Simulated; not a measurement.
# A random wurtzite alloy of AlN and GaN: density of states

Random wurtzite alloy of AlN and GaN. The cell has 72 atoms, relaxed with the functional used here. Computed with PBE (a plane-wave cutoff of 420 eV and 2 × 2 × 2 k-points). The curves show what each element contributes.

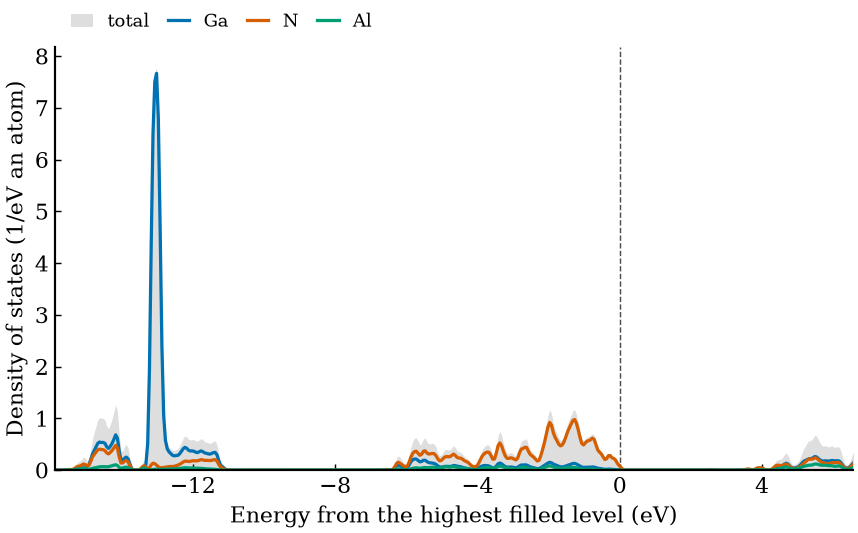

The gap between the highest filled and the lowest empty level is 2.5 eV. The uppermost 1.5 eV of filled states are mostly N p (about 85 %). PBE as a rule gives too small a gap. The finest spikes come from the small number of k-points. Another cell of the same composition would give somewhat different levels, above all at the edges of the gap, where single levels can stand apart from the rest.

Cost of the run (SCF and DOS, PBE, Al7Ga11N18, 72 atoms, k-mesh 2×2×2, cutoff 420 eV): 80 s of wall time on 4 threads of Arm Neoverse V2, shared host.
